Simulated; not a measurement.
# ClH6HfN3: molecular dynamics, part 2 of 2

Aim: follow the molecule's vibrations and see whether its bonds hold. The start is relaxed first. Runs: 150 steps of 0.5 fs under a Langevin thermostat at 200 K; 150 steps of 0.5 fs at constant energy, with velocities drawn for 500 K.

RKS B3LYP-D4/def2-SVP.

## (8) More of the same log: dynamics from the last frame of an earlier run

The log, continued, cut to the lines that bear on the results:

```text
md step    75: t =    37.50 fs  T =   433.9 K  F+E_penalty+E_count = -18396.36290639 eV  E_kin = 0.504720 eV  conserved = -18395.85818644 eV  (29 SCF iters, 3 dispersion substeps)
[...]
md step    94: t =    47.00 fs  T =   297.1 K  F+E_penalty+E_count = -18396.20357344 eV  E_kin = 0.345575 eV  conserved = -18395.85799842 eV  (29 SCF iters, 3 dispersion substeps)
[...]
md step   113: t =    56.50 fs  T =   296.5 K  F+E_penalty+E_count = -18396.20291169 eV  E_kin = 0.344899 eV  conserved = -18395.85801258 eV  (30 SCF iters, 3 dispersion substeps)
[...]
md step   132: t =    66.00 fs  T =   415.0 K  F+E_penalty+E_count = -18396.34080923 eV  E_kin = 0.482838 eV  conserved = -18395.85797150 eV  (31 SCF iters, 3 dispersion substeps)
[...]
Atom 1 at     0.118404    -0.005424     2.459087 Å, force    -0.009902    -0.101325     0.470252 eV/Å
Atom 2 at     1.854578    -0.393342    -0.909793 Å, force     0.064166     1.182780    -0.093557 eV/Å
Atom 3 at     2.129963    -1.331663    -1.174240 Å, force     0.157248    -0.387252     0.079422 eV/Å
Atom 4 at     2.487408     0.253989    -1.433000 Å, force    -0.728505    -0.576276     0.615684 eV/Å
Atom 5 at    -0.719473     1.758342    -0.584992 Å, force     0.247270    -2.452957     0.207726 eV/Å
Atom 6 at    -1.262125     2.018112    -1.371416 Å, force    -0.897454    -0.121574    -1.201633 eV/Å
Atom 7 at    -0.397824     2.607461    -0.240778 Å, force     0.953972     2.185460     1.298639 eV/Å
Atom 8 at    -0.985750    -1.424523    -0.867805 Å, force    -2.199313    -1.193691    -0.173378 eV/Å
Atom 9 at    -2.023902    -1.533631    -0.728109 Å, force     1.157758     0.041530    -0.132446 eV/Å
Atom 10 at    -0.677255    -2.194800    -1.462408 Å, force    -0.015144     0.151528    -0.002885 eV/Å
Dipole moment:    -0.089625    -0.107200    -0.723551 e Å
```

It took 11 min on 2 threads of Arm Neoverse V1, shared host; peak memory 0.3 GiB.

## (9) What the atoms did

One step in 11; energies are changes from step 0:

```
time (fs)  T (K)  potential energy change (meV/atom)  total energy change (meV/atom)
      0.0    500                                 0.0                            0.00
      5.5    474                                 2.7                           -0.03
     11.0    350                                16.1                            0.23
     16.5    283                                23.2                            0.26
     22.0    279                                23.6                            0.24
     27.5    359                                15.1                            0.18
     33.0    417                                 8.9                            0.19
     38.5    452                                 5.2                            0.04
     44.0    380                                12.7                           -0.01
     49.5    252                                26.4                            0.17
     55.0    253                                26.4                            0.26
     60.5    304                                20.9                            0.22
     66.0    415                                 9.1                            0.08
     71.5    360                                15.0                            0.17
     75.0    357                                15.3                            0.14
```

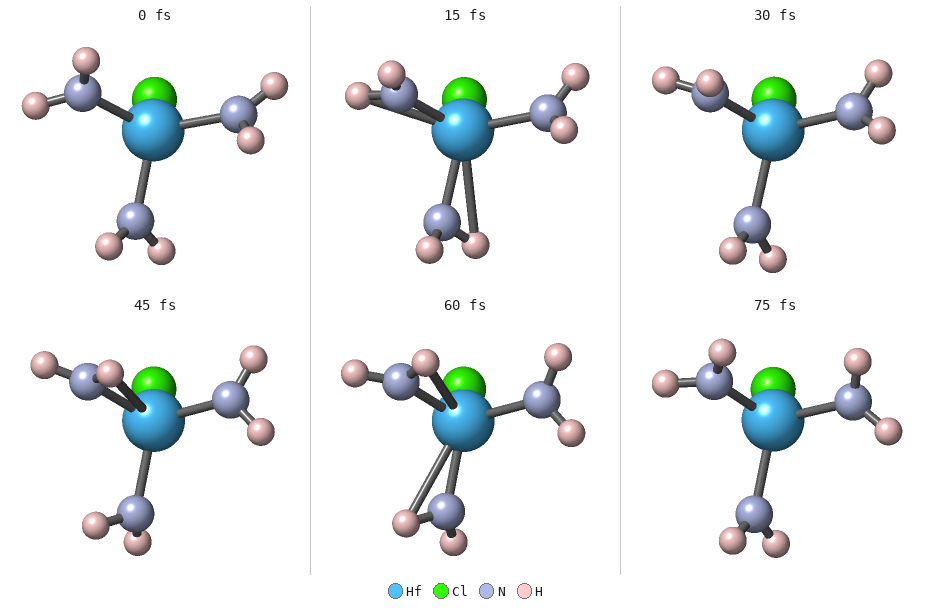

The system at six times, viewed from a chosen angle. Sticks join atoms within a bonding distance in each frame.

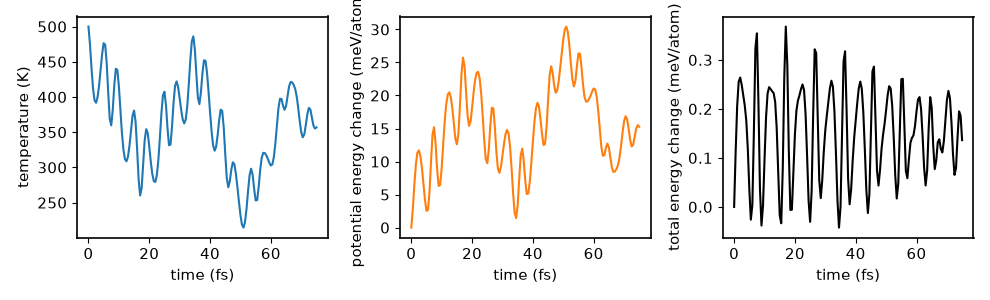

Time series of the run, each on its own scale.

## (10) Positions and forces

Extended XYZ, with forces in eV/Å:

```xyz
11
time_fs=9.5 T=439 dE=0.0714
Hf    0.057   -0.047    0.054    1.078   -0.411   -0.203
Cl    0.145   -0.009    2.418   -0.019   -0.090    0.612
N     1.951   -0.275   -0.724   -0.431    0.368   -1.557
H     2.734   -0.752   -0.305    0.425   -0.235    0.322
H     2.212   -0.091   -1.729   -0.329   -0.078    1.317
N    -0.735    1.704   -0.517    0.704    0.861    0.164
H    -1.122    2.002   -1.391   -0.595    0.093   -0.632
H    -0.161    2.496   -0.194   -0.272   -0.033    0.099
N    -1.142   -1.383   -0.836   -1.876   -0.853   -0.038
H    -2.133   -1.320   -0.457    1.187   -0.175   -0.569
H    -1.137   -2.160   -1.517    0.129    0.553    0.485
11
time_fs=19.0 T=354 dE=0.1694
Hf    0.057   -0.049    0.054    1.200    0.870   -0.317
Cl    0.142    0.003    2.463   -0.035   -0.163   -0.011
N     1.935   -0.321   -0.786   -0.735    0.597   -1.029
H     2.603   -0.851   -0.247    0.558   -0.275    0.130
H     2.313   -0.144   -1.751   -0.417   -0.147    1.326
N    -0.772    1.751   -0.524    1.055   -1.122    1.069
H    -1.105    1.996   -1.425   -0.604    0.437   -1.047
H    -0.212    2.510   -0.141   -0.111    0.500   -0.009
N    -1.085   -1.377   -0.878   -1.840   -0.869    0.301
H    -1.983   -1.436   -0.315    0.843   -0.154   -0.962
H    -1.147   -2.023   -1.677    0.085    0.327    0.549
11
time_fs=28.0 T=392 dE=0.1257
Hf    0.062   -0.048    0.052    0.165    1.221   -0.069
Cl    0.138    0.011    2.506   -0.014   -0.207   -0.587
N     1.883   -0.364   -0.823    0.442    0.673   -1.158
H     2.539   -0.914   -0.286    0.366   -0.435    0.424
H     2.420   -0.104   -1.691   -0.956   -0.080    1.058
N    -0.767    1.777   -0.532    0.508   -2.192    0.099
H    -1.214    2.042   -1.381   -0.767   -0.198   -1.031
H    -0.459    2.639   -0.172    0.758    1.540    1.119
N    -1.078   -1.397   -0.908   -1.447   -0.904    0.202
H    -1.958   -1.685   -0.410    0.739    0.306   -0.608
H    -1.054   -1.923   -1.794    0.206    0.276    0.552
11
time_fs=37.5 T=434 dE=0.0776
Hf    0.068   -0.042    0.050   -1.296    0.488    0.529
Cl    0.134    0.014    2.537    0.029   -0.186   -0.973
N     1.834   -0.407   -0.845    0.429    1.275   -1.147
H     2.449   -1.020   -0.332    0.636   -0.432    0.035
H     2.351    0.096   -1.608   -0.503   -0.714    1.021
N    -0.731    1.785   -0.545    0.979   -2.820   -0.078
H    -1.420    1.854   -1.257   -0.838    0.084   -0.923
H    -0.680    2.637   -0.073    0.268    1.926    1.094
N    -1.106   -1.436   -0.925   -0.387   -0.291    0.164
H    -1.992   -1.918   -0.647    0.883    0.604   -0.325
H    -0.792   -1.821   -1.833   -0.200    0.066    0.604
11
time_fs=47.0 T=297 dE=0.2369
Hf    0.068   -0.033    0.051   -1.426   -0.951    1.012
Cl    0.130    0.013    2.546    0.011   -0.118   -1.050
N     1.805   -0.436   -0.862    1.140    1.403   -1.007
H     2.462   -1.147   -0.571    0.243   -0.417    0.105
H     2.333    0.237   -1.470   -0.592   -0.778    0.589
N    -0.685    1.755   -0.559    1.037   -1.632   -0.255
H    -1.532    1.664   -1.061   -1.250   -0.097   -1.176
H    -0.807    2.545    0.004    0.144    1.868    1.254
N    -1.117   -1.458   -0.925    0.042   -0.044    0.089
H    -2.002   -2.018   -0.910    1.010    0.834    0.178
H    -0.554   -1.795   -1.721   -0.359   -0.067    0.260
11
time_fs=56.0 T=272 dE=0.2668
Hf    0.062   -0.029    0.056   -0.005   -1.664    0.709
Cl    0.127    0.009    2.530   -0.030   -0.068   -0.769
N     1.822   -0.446   -0.886    0.343    1.839   -0.521
H     2.402   -1.268   -0.857    0.330   -0.436    0.077
H     2.341    0.316   -1.393   -0.518   -1.016    0.491
N    -0.666    1.724   -0.567    0.530   -1.901   -1.232
H    -1.539    1.605   -1.036   -0.890    0.168   -0.816
H    -0.731    2.488    0.012   -0.062    2.718    1.725
N    -1.084   -1.445   -0.908   -0.231   -0.312   -0.120
H    -1.999   -1.932   -1.005    0.813    0.635    0.359
H    -0.450   -1.886   -1.590   -0.279    0.036    0.097
11
time_fs=65.5 T=401 dE=0.1161
Hf    0.057   -0.032    0.064    1.335   -0.385    0.079
Cl    0.123    0.003    2.497   -0.043   -0.084   -0.181
N     1.849   -0.430   -0.905   -0.026    1.660   -0.168
H     2.276   -1.325   -1.096    0.240   -0.418    0.075
H     2.412    0.301   -1.405   -0.626   -0.866    0.534
N    -0.680    1.720   -0.574    0.208   -1.863   -0.600
H    -1.463    1.795   -1.182   -0.830    0.107   -0.898
H    -0.585    2.557   -0.099    0.385    2.478    1.339
N    -1.022   -1.419   -0.884   -1.417   -0.840   -0.175
H    -2.027   -1.706   -0.890    1.143    0.191    0.016
H    -0.469   -2.032   -1.492   -0.368    0.020   -0.021
11
time_fs=75.0 T=357 dE=0.1680
Hf    0.057   -0.037    0.073    1.270    1.272   -1.068
Cl    0.118   -0.005    2.459   -0.010   -0.101    0.470
N     1.855   -0.393   -0.910    0.064    1.183   -0.094
H     2.130   -1.332   -1.174    0.157   -0.387    0.079
H     2.487    0.254   -1.433   -0.729   -0.576    0.616
N    -0.720    1.758   -0.585    0.247   -2.453    0.208
H    -1.262    2.018   -1.371   -0.897   -0.122   -1.202
H    -0.398    2.607   -0.241    0.954    2.186    1.299
N    -0.986   -1.425   -0.868   -2.199   -1.194   -0.173
H    -2.024   -1.534   -0.728    1.158    0.042   -0.132
H    -0.677   -2.195   -1.462   -0.015    0.151   -0.003
```

Reading of run 2. The temperature starts at 500 K and averages 338 K in the second half, where it ranges from 215 to 452 K. The total energy strays from its start by at most 0.37 meV/atom, 1.0 % of the mean kinetic energy, which is good for a step of 0.5 fs. The bonding pattern survives the run.

## (11) Outcome

The summary covers parts 1 to 2.

```
                                 quantity                                    value
                  relaxation of the start                  8 moves, 1.467 eV lower
                            run 1: length                      150 steps of 0.5 fs
  run 1: temperature, first and last step                            182 and 192 K
          run 1: temperature, second half            mean 239 K, from 151 to 379 K
     run 1: potential energy, second half  +26 meV/atom from this run's first step
            run 1: bonds formed or broken                                        0
                            run 2: length                      150 steps of 0.5 fs
  run 2: temperature, first and last step                            500 and 357 K
          run 2: temperature, second half            mean 338 K, from 215 to 452 K
     run 2: potential energy, second half  +17 meV/atom from this run's first step
run 2: largest change of the total energy                            0.37 meV/atom
            run 2: bonds formed or broken                                        0
```

What this shows: Mean temperatures of the second halves: 239 K, 338 K. No bond formed or broke in any run. Averages from a run of 75 fs with 11 atoms are rough. The nuclei move classically, without zero-point motion, which matters most for hydrogen.
